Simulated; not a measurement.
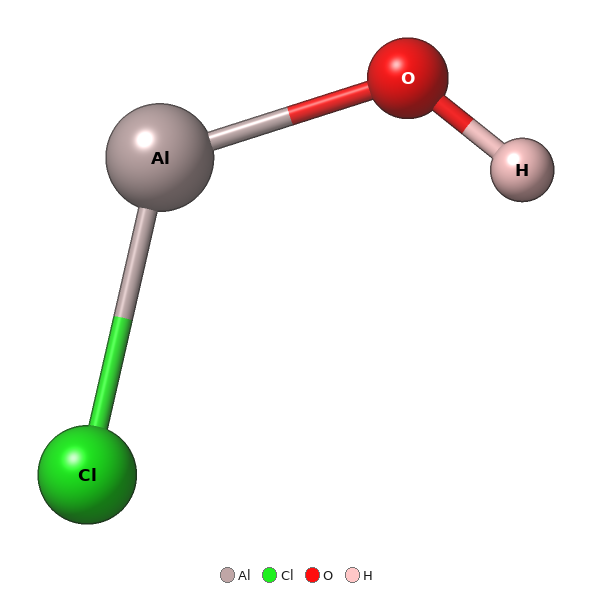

All atoms lie in one plane, which faces the viewer. The species is neutral and a spin doublet. Computed geometry: PBE0-D4/def2-TZVP optimisation.

**List the symmetry elements and name the point group.**

It has 1 mirror plane, so the point group is Cs. The group has 2 operations. The geometry is achiral, and symmetry allows a dipole moment.

Run time: the PBE0-D4/def2-TZVP relaxation behind this (4 atoms in its input) took 8.5 s of wall time on 4 threads of AMD EPYC 7R13. The host was shared, so the time is rough. The program was a development build.
